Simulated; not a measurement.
## Run report: B2H6S2, molecular dynamics (part 1 of 4)

B2H6S2, computed with RKS BHLYP/STO-3G.

It belongs to a series of runs on one base structure; here: dynamics from the start.

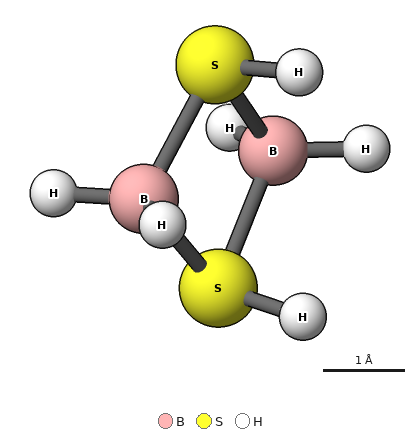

Figure 1. The input geometry (ball-and-stick view, seen at a tilt). Bond lengths as drawn: B–H 1.16 Å, B–S 1.94 Å and H–S 1.35 Å.

Input:
```yaml
crystal:
  periodic: [false, false, false]
  atoms:
    - { symbol: B, position_ang: [-0.587387, 1.027921, -0.568463] }
    - { symbol: S, position_ang: [-1.026996, -0.864805, -0.554978] }
    - { symbol: B, position_ang: [0.200866, -0.90265, 0.950607] }
    - { symbol: S, position_ang: [0.823837, 0.928442, 0.763603] }
    - { symbol: H, position_ang: [-0.18685, 1.372607, -1.599462] }
    - { symbol: H, position_ang: [-1.478218, 1.627425, -0.133392] }
    - { symbol: H, position_ang: [-0.168358, -1.267213, -1.512342] }
    - { symbol: H, position_ang: [1.055158, -1.669387, 0.794096] }
    - { symbol: H, position_ang: [-0.406025, -0.998517, 1.932835] }
    - { symbol: H, position_ang: [1.856873, 0.694978, -0.069503] }
basis:
  gaussian: { orbitals: STO-3G }
hamiltonian:
  xc: { name: BHLYP }
md:
  timestep: 1.0
  n_steps: 400
  ensemble: nvt_nose_hoover
  temperature: 300.0
  initial_velocities: maxwell_boltzmann
  seed: 194811
  nose_hoover: { tau: 20.0, chain_length: 3 }
scf:
  lower_state_search: "off"
```

Machine: 1 thread of Arm Neoverse V2, 24 GiB of memory available, shared host.

Command:
```bash
dft run input.yaml --threads 1 --pin off --max-ram 2048MiB --backend cpu --events-out ev --progress --plain --runs-dir out
```

Log:
```
Engine: dft, aarch64-unknown-linux-gnu
Functional definition: BHLYP
  parameter a = 0.5
  exchange = (1 - a)*b88_x + a*exact_x
  correlation = lyp_c
these checks for a lower state are left out or cut short: stability, starts, cluster_reference, orbital_swaps, neighbouring_geometries, increment
468 factors; integrals over basis functions are off by at most 1.5e-5 eV
mean field evaluation 1: about -22865.8176 eV, gradient 1.2e1 eV
mean field evaluation 2: about -22866.5506 eV, gradient 1.6e0 eV
mean field evaluation 4: about -22866.5626 eV, gradient 2.8e-1 eV
mean field evaluation 8: about -22866.5771 eV, gradient 1.3e-3 eV
mean field -22866.57705921 eV, -840.3312074035 hartree, gradient 1.4e-6 eV, S^2 0.000000; 0 other end points of the search recorded, 0 dependent functions left out
the calculation of the forces begins
reference -22866.57717593 eV, -840.3312116929 hartree; 24, 24 occupied and 10, 10 virtual orbitals, 468 factors
md step     0: t =     0.00 fs  T =   300.0 K  F+E_penalty+E_count = -22866.57705921 eV  E_kin = 0.310224 eV  conserved = -22866.26683522 eV  (11 SCF iters)
these checks for a lower state are left out or cut short: stability, starts, cluster_reference, orbital_swaps, neighbouring_geometries, increment
468 factors; integrals over basis functions are off by at most 1.5e-5 eV
mean field evaluation 16: about -22866.5541 eV, gradient 8.2e-2 eV
mean field -22866.55415173 eV, -840.3303655689 hartree, gradient 1.1e-6 eV, S^2 0.000000; 0 other end points of the search recorded, 0 dependent functions left out
the calculation of the forces begins
reference -22866.55426864 eV, -840.3303698653 hartree; 24, 24 occupied and 10, 10 virtual orbitals, 468 factors
md step     1: t =     1.00 fs  T =   279.2 K  F+E_penalty+E_count = -22866.55415173 eV  E_kin = 0.288670 eV  conserved = -22866.26549452 eV  (15 SCF iters)
[... from here on the SCF iterations and repeated set-up lines of each step are left out, up to the last step ...]
md step     2: t =     2.00 fs  T =   233.5 K  F+E_penalty+E_count = -22866.50455245 eV  E_kin = 0.241446 eV  conserved = -22866.26323229 eV  (16 SCF iters)
md step     3: t =     3.00 fs  T =   193.5 K  F+E_penalty+E_count = -22866.46195913 eV  E_kin = 0.200066 eV  conserved = -22866.26235207 eV  (16 SCF iters)
md step     4: t =     4.00 fs  T =   171.8 K  F+E_penalty+E_count = -22866.43997287 eV  E_kin = 0.177704 eV  conserved = -22866.26334651 eV  (16 SCF iters)
md step     5: t =     5.00 fs  T =   156.3 K  F+E_penalty+E_count = -22866.42427415 eV  E_kin = 0.161621 eV  conserved = -22866.26465368 eV  (16 SCF iters)
md step     6: t =     6.00 fs  T =   130.3 K  F+E_penalty+E_count = -22866.39595305 eV  E_kin = 0.134747 eV  conserved = -22866.26437814 eV  (16 SCF iters)
md step     7: t =     7.00 fs  T =    98.8 K  F+E_penalty+E_count = -22866.36000632 eV  E_kin = 0.102132 eV  conserved = -22866.26233026 eV  (16 SCF iters)
md step     8: t =     8.00 fs  T =    88.4 K  F+E_penalty+E_count = -22866.34662198 eV  E_kin = 0.091388 eV  conserved = -22866.26108522 eV  (16 SCF iters)
md step     9: t =     9.00 fs  T =   114.3 K  F+E_penalty+E_count = -22866.37324783 eV  E_kin = 0.118172 eV  conserved = -22866.26284709 eV  (16 SCF iters)
md step    10: t =    10.00 fs  T =   154.3 K  F+E_penalty+E_count = -22866.41422994 eV  E_kin = 0.159535 eV  conserved = -22866.26548836 eV  (16 SCF iters)
md step    11: t =    11.00 fs  T =   173.2 K  F+E_penalty+E_count = -22866.42996981 eV  E_kin = 0.179136 eV  conserved = -22866.26579614 eV  (16 SCF iters)
md step    12: t =    12.00 fs  T =   163.5 K  F+E_penalty+E_count = -22866.41330019 eV  E_kin = 0.169077 eV  conserved = -22866.26392707 eV  (16 SCF iters)
md step    13: t =    13.00 fs  T =   147.0 K  F+E_penalty+E_count = -22866.38985118 eV  E_kin = 0.152006 eV  conserved = -22866.26236405 eV  (16 SCF iters)
md step    14: t =    14.00 fs  T =   144.4 K  F+E_penalty+E_count = -22866.38246440 eV  E_kin = 0.149286 eV  conserved = -22866.26266817 eV  (15 SCF iters)
md step    15: t =    15.00 fs  T =   152.5 K  F+E_penalty+E_count = -22866.38676777 eV  E_kin = 0.157669 eV  conserved = -22866.26410798 eV  (16 SCF iters)
md step    16: t =    16.00 fs  T =   151.6 K  F+E_penalty+E_count = -22866.38055542 eV  E_kin = 0.156811 eV  conserved = -22866.26482989 eV  (16 SCF iters)
md step    17: t =    17.00 fs  T =   131.3 K  F+E_penalty+E_count = -22866.35214097 eV  E_kin = 0.135764 eV  conserved = -22866.26347968 eV  (16 SCF iters)
md step    18: t =    18.00 fs  T =   109.0 K  F+E_penalty+E_count = -22866.32108169 eV  E_kin = 0.112663 eV  conserved = -22866.26093678 eV  (16 SCF iters)
md step    19: t =    19.00 fs  T =   117.2 K  F+E_penalty+E_count = -22866.32382814 eV  E_kin = 0.121174 eV  conserved = -22866.26054365 eV  (16 SCF iters)
md step    20: t =    20.00 fs  T =   161.9 K  F+E_penalty+E_count = -22866.36588667 eV  E_kin = 0.167432 eV  conserved = -22866.26320015 eV  (16 SCF iters)
md step    21: t =    21.00 fs  T =   210.1 K  F+E_penalty+E_count = -22866.40853200 eV  E_kin = 0.217254 eV  conserved = -22866.26521880 eV  (16 SCF iters)
md step    22: t =    22.00 fs  T =   231.3 K  F+E_penalty+E_count = -22866.41883924 eV  E_kin = 0.239169 eV  conserved = -22866.26429557 eV  (15 SCF iters)
md step    23: t =    23.00 fs  T =   230.7 K  F+E_penalty+E_count = -22866.40541966 eV  E_kin = 0.238526 eV  conserved = -22866.26225092 eV  (15 SCF iters)
md step    24: t =    24.00 fs  T =   231.9 K  F+E_penalty+E_count = -22866.39587364 eV  E_kin = 0.239764 eV  conserved = -22866.26164302 eV  (15 SCF iters)
md step    25: t =    25.00 fs  T =   243.3 K  F+E_penalty+E_count = -22866.39901227 eV  E_kin = 0.251582 eV  conserved = -22866.26274996 eV  (15 SCF iters)
md step    26: t =    26.00 fs  T =   250.0 K  F+E_penalty+E_count = -22866.39789688 eV  E_kin = 0.258533 eV  conserved = -22866.26408542 eV  (15 SCF iters)
md step    27: t =    27.00 fs  T =   232.7 K  F+E_penalty+E_count = -22866.37142787 eV  E_kin = 0.240637 eV  conserved = -22866.26396896 eV  (15 SCF iters)
md step    28: t =    28.00 fs  T =   193.2 K  F+E_penalty+E_count = -22866.32136837 eV  E_kin = 0.199828 eV  conserved = -22866.26160920 eV  (15 SCF iters)
md step    29: t =    29.00 fs  T =   163.4 K  F+E_penalty+E_count = -22866.28267708 eV  E_kin = 0.168941 eV  conserved = -22866.25922160 eV  (15 SCF iters)
md step    30: t =    30.00 fs  T =   173.0 K  F+E_penalty+E_count = -22866.28898501 eV  E_kin = 0.178935 eV  conserved = -22866.26040519 eV  (17 SCF iters)
md step    31: t =    31.00 fs  T =   208.5 K  F+E_penalty+E_count = -22866.32342926 eV  E_kin = 0.215611 eV  conserved = -22866.26343856 eV  (17 SCF iters)
md step    32: t =    32.00 fs  T =   231.5 K  F+E_penalty+E_count = -22866.34184979 eV  E_kin = 0.239375 eV  conserved = -22866.26381626 eV  (17 SCF iters)
md step    33: t =    33.00 fs  T =   232.6 K  F+E_penalty+E_count = -22866.33529670 eV  E_kin = 0.240501 eV  conserved = -22866.26178798 eV  (17 SCF iters)
md step    34: t =    34.00 fs  T =   234.3 K  F+E_penalty+E_count = -22866.33052802 eV  E_kin = 0.242267 eV  conserved = -22866.26059976 eV  (17 SCF iters)
md step    35: t =    35.00 fs  T =   252.6 K  F+E_penalty+E_count = -22866.34491028 eV  E_kin = 0.261161 eV  conserved = -22866.26136445 eV  (17 SCF iters)
md step    36: t =    36.00 fs  T =   278.0 K  F+E_penalty+E_count = -22866.36728673 eV  E_kin = 0.287451 eV  conserved = -22866.26287398 eV  (17 SCF iters)
md step    37: t =    37.00 fs  T =   288.6 K  F+E_penalty+E_count = -22866.37377030 eV  E_kin = 0.298396 eV  conserved = -22866.26382544 eV  (17 SCF iters)
md step    38: t =    38.00 fs  T =   270.9 K  F+E_penalty+E_count = -22866.34970937 eV  E_kin = 0.280178 eV  conserved = -22866.26298511 eV  (17 SCF iters)
md step    39: t =    39.00 fs  T =   238.9 K  F+E_penalty+E_count = -22866.30933551 eV  E_kin = 0.247011 eV  conserved = -22866.26014645 eV  (16 SCF iters)
md step    40: t =    40.00 fs  T =   229.8 K  F+E_penalty+E_count = -22866.29452643 eV  E_kin = 0.237621 eV  conserved = -22866.25871069 eV  (16 SCF iters)
md step    41: t =    41.00 fs  T =   260.9 K  F+E_penalty+E_count = -22866.32495593 eV  E_kin = 0.269744 eV  conserved = -22866.26121524 eV  (16 SCF iters)
md step    42: t =    42.00 fs  T =   302.2 K  F+E_penalty+E_count = -22866.36529608 eV  E_kin = 0.312456 eV  conserved = -22866.26358710 eV  (16 SCF iters)
md step    43: t =    43.00 fs  T =   321.7 K  F+E_penalty+E_count = -22866.37951212 eV  E_kin = 0.332645 eV  conserved = -22866.26263249 eV  (16 SCF iters)
md step    44: t =    44.00 fs  T =   325.5 K  F+E_penalty+E_count = -22866.37689418 eV  E_kin = 0.336634 eV  conserved = -22866.26091207 eV  (17 SCF iters)
md step    45: t =    45.00 fs  T =   333.7 K  F+E_penalty+E_count = -22866.38065078 eV  E_kin = 0.345023 eV  conserved = -22866.26093002 eV  (17 SCF iters)
md step    46: t =    46.00 fs  T =   347.2 K  F+E_penalty+E_count = -22866.39128557 eV  E_kin = 0.359036 eV  conserved = -22866.26200182 eV  (17 SCF iters)
md step    47: t =    47.00 fs  T =   351.4 K  F+E_penalty+E_count = -22866.39248088 eV  E_kin = 0.363393 eV  conserved = -22866.26300940 eV  (17 SCF iters)
md step    48: t =    48.00 fs  T =   331.0 K  F+E_penalty+E_count = -22866.36801863 eV  E_kin = 0.342259 eV  conserved = -22866.26337897 eV  (17 SCF iters)
md step    49: t =    49.00 fs  T =   282.7 K  F+E_penalty+E_count = -22866.31364626 eV  E_kin = 0.292370 eV  conserved = -22866.26201091 eV  (16 SCF iters)
md step    50: t =    50.00 fs  T =   228.4 K  F+E_penalty+E_count = -22866.25211651 eV  E_kin = 0.236137 eV  conserved = -22866.25933871 eV  (16 SCF iters)
md step    51: t =    51.00 fs  T =   201.2 K  F+E_penalty+E_count = -22866.22151894 eV  E_kin = 0.208067 eV  conserved = -22866.25923771 eV  (16 SCF iters)
md step    52: t =    52.00 fs  T =   202.6 K  F+E_penalty+E_count = -22866.22299128 eV  E_kin = 0.209487 eV  conserved = -22866.26188022 eV  (16 SCF iters)
md step    53: t =    53.00 fs  T =   202.3 K  F+E_penalty+E_count = -22866.22027397 eV  E_kin = 0.209221 eV  conserved = -22866.26234390 eV  (16 SCF iters)
md step    54: t =    54.00 fs  T =   191.8 K  F+E_penalty+E_count = -22866.20431448 eV  E_kin = 0.198344 eV  conserved = -22866.26041478 eV  (17 SCF iters)
md step    55: t =    55.00 fs  T =   191.0 K  F+E_penalty+E_count = -22866.19942877 eV  E_kin = 0.197538 eV  conserved = -22866.25973504 eV  (17 SCF iters)
md step    56: t =    56.00 fs  T =   209.5 K  F+E_penalty+E_count = -22866.21558391 eV  E_kin = 0.216684 eV  conserved = -22866.26065957 eV  (16 SCF iters)
md step    57: t =    57.00 fs  T =   236.1 K  F+E_penalty+E_count = -22866.23943349 eV  E_kin = 0.244194 eV  conserved = -22866.26168313 eV  (15 SCF iters)
md step    58: t =    58.00 fs  T =   254.1 K  F+E_penalty+E_count = -22866.25355891 eV  E_kin = 0.262765 eV  conserved = -22866.26264691 eV  (15 SCF iters)
md step    59: t =    59.00 fs  T =   248.5 K  F+E_penalty+E_count = -22866.24235146 eV  E_kin = 0.256970 eV  conserved = -22866.26297369 eV  (15 SCF iters)
md step    60: t =    60.00 fs  T =   217.5 K  F+E_penalty+E_count = -22866.20283781 eV  E_kin = 0.224876 eV  conserved = -22866.26107420 eV  (15 SCF iters)
md step    61: t =    61.00 fs  T =   187.0 K  F+E_penalty+E_count = -22866.16379701 eV  E_kin = 0.193356 eV  conserved = -22866.25861066 eV  (15 SCF iters)
md step    62: t =    62.00 fs  T =   185.6 K  F+E_penalty+E_count = -22866.15859081 eV  E_kin = 0.191969 eV  conserved = -22866.25978318 eV  (16 SCF iters)
md step    63: t =    63.00 fs  T =   200.3 K  F+E_penalty+E_count = -22866.17065492 eV  E_kin = 0.207103 eV  conserved = -22866.26222795 eV  (16 SCF iters)
md step    64: t =    64.00 fs  T =   201.4 K  F+E_penalty+E_count = -22866.16471335 eV  E_kin = 0.208228 eV  conserved = -22866.26120581 eV  (16 SCF iters)
md step    65: t =    65.00 fs  T =   195.8 K  F+E_penalty+E_count = -22866.15041885 eV  E_kin = 0.202507 eV  conserved = -22866.25889069 eV  (17 SCF iters)
md step    66: t =    66.00 fs  T =   210.1 K  F+E_penalty+E_count = -22866.15823220 eV  E_kin = 0.217292 eV  conserved = -22866.25859096 eV  (17 SCF iters)
md step    67: t =    67.00 fs  T =   250.5 K  F+E_penalty+E_count = -22866.19313496 eV  E_kin = 0.259064 eV  conserved = -22866.25951893 eV  (16 SCF iters)
md step    68: t =    68.00 fs  T =   303.6 K  F+E_penalty+E_count = -22866.23976130 eV  E_kin = 0.313911 eV  conserved = -22866.26072764 eV  (16 SCF iters)
md step    69: t =    69.00 fs  T =   347.8 K  F+E_penalty+E_count = -22866.27621336 eV  E_kin = 0.359679 eV  conserved = -22866.26224610 eV  (15 SCF iters)
md step    70: t =    70.00 fs  T =   360.9 K  F+E_penalty+E_count = -22866.27859216 eV  E_kin = 0.373205 eV  conserved = -22866.26234891 eV  (15 SCF iters)
md step    71: t =    71.00 fs  T =   343.6 K  F+E_penalty+E_count = -22866.24714062 eV  E_kin = 0.355331 eV  conserved = -22866.25932960 eV  (15 SCF iters)
md step    72: t =    72.00 fs  T =   333.7 K  F+E_penalty+E_count = -22866.22505258 eV  E_kin = 0.345085 eV  conserved = -22866.25709759 eV  (15 SCF iters)
md step    73: t =    73.00 fs  T =   356.4 K  F+E_penalty+E_count = -22866.24179008 eV  E_kin = 0.368579 eV  conserved = -22866.25962197 eV  (16 SCF iters)
md step    74: t =    74.00 fs  T =   382.6 K  F+E_penalty+E_count = -22866.26178376 eV  E_kin = 0.395657 eV  conserved = -22866.26182609 eV  (16 SCF iters)
md step    75: t =    75.00 fs  T =   381.4 K  F+E_penalty+E_count = -22866.25005534 eV  E_kin = 0.394423 eV  conserved = -22866.26014580 eV  (16 SCF iters)
md step    76: t =    76.00 fs  T =   366.8 K  F+E_penalty+E_count = -22866.22477673 eV  E_kin = 0.379323 eV  conserved = -22866.25784455 eV  (16 SCF iters)
md step    77: t =    77.00 fs  T =   368.9 K  F+E_penalty+E_count = -22866.21888748 eV  E_kin = 0.381472 eV  conserved = -22866.25689798 eV  (15 SCF iters)
md step    78: t =    78.00 fs  T =   402.3 K  F+E_penalty+E_count = -22866.24721297 eV  E_kin = 0.416039 eV  conserved = -22866.25740097 eV  (15 SCF iters)
md step    79: t =    79.00 fs  T =   457.3 K  F+E_penalty+E_count = -22866.29998788 eV  E_kin = 0.472891 eV  conserved = -22866.25986944 eV  (16 SCF iters)
md step    80: t =    80.00 fs  T =   497.6 K  F+E_penalty+E_count = -22866.33868835 eV  E_kin = 0.514563 eV  conserved = -22866.26273241 eV  (16 SCF iters)
md step    81: t =    81.00 fs  T =   486.8 K  F+E_penalty+E_count = -22866.32266820 eV  E_kin = 0.503377 eV  conserved = -22866.26219811 eV  (16 SCF iters)
md step    82: t =    82.00 fs  T =   435.5 K  F+E_penalty+E_count = -22866.26284107 eV  E_kin = 0.450296 eV  conserved = -22866.25798286 eV  (16 SCF iters)
md step    83: t =    83.00 fs  T =   395.9 K  F+E_penalty+E_count = -22866.21936603 eV  E_kin = 0.409425 eV  conserved = -22866.25664116 eV  (16 SCF iters)
md step    84: t =    84.00 fs  T =   385.4 K  F+E_penalty+E_count = -22866.21136217 eV  E_kin = 0.398498 eV  conserved = -22866.26006132 eV  (17 SCF iters)
md step    85: t =    85.00 fs  T =   365.1 K  F+E_penalty+E_count = -22866.19211125 eV  E_kin = 0.377572 eV  conserved = -22866.26166711 eV  (17 SCF iters)
md step    86: t =    86.00 fs  T =   312.2 K  F+E_penalty+E_count = -22866.13570606 eV  E_kin = 0.322853 eV  conserved = -22866.25956607 eV  (17 SCF iters)
md step    87: t =    87.00 fs  T =   252.3 K  F+E_penalty+E_count = -22866.07100436 eV  E_kin = 0.260918 eV  conserved = -22866.25639566 eV  (17 SCF iters)
md step    88: t =    88.00 fs  T =   230.3 K  F+E_penalty+E_count = -22866.04648903 eV  E_kin = 0.238191 eV  conserved = -22866.25444096 eV  (17 SCF iters)
md step    89: t =    89.00 fs  T =   272.0 K  F+E_penalty+E_count = -22866.09086943 eV  E_kin = 0.281220 eV  conserved = -22866.25589383 eV  (17 SCF iters)
md step    90: t =    90.00 fs  T =   355.0 K  F+E_penalty+E_count = -22866.18095181 eV  E_kin = 0.367129 eV  conserved = -22866.26030963 eV  (15 SCF iters)
md step    91: t =    91.00 fs  T =   420.3 K  F+E_penalty+E_count = -22866.25159403 eV  E_kin = 0.434608 eV  conserved = -22866.26341020 eV  (15 SCF iters)
md step    92: t =    92.00 fs  T =   429.7 K  F+E_penalty+E_count = -22866.26018858 eV  E_kin = 0.444315 eV  conserved = -22866.26140752 eV  (15 SCF iters)
md step    93: t =    93.00 fs  T =   411.5 K  F+E_penalty+E_count = -22866.23897106 eV  E_kin = 0.425565 eV  conserved = -22866.25713968 eV  (15 SCF iters)
```

The BHLYP/STO-3G dynamics run behind this (10 atoms in its input) took 7.4 min of wall time on one thread of Arm Neoverse V2. The machine was shared, and the program was a development build.
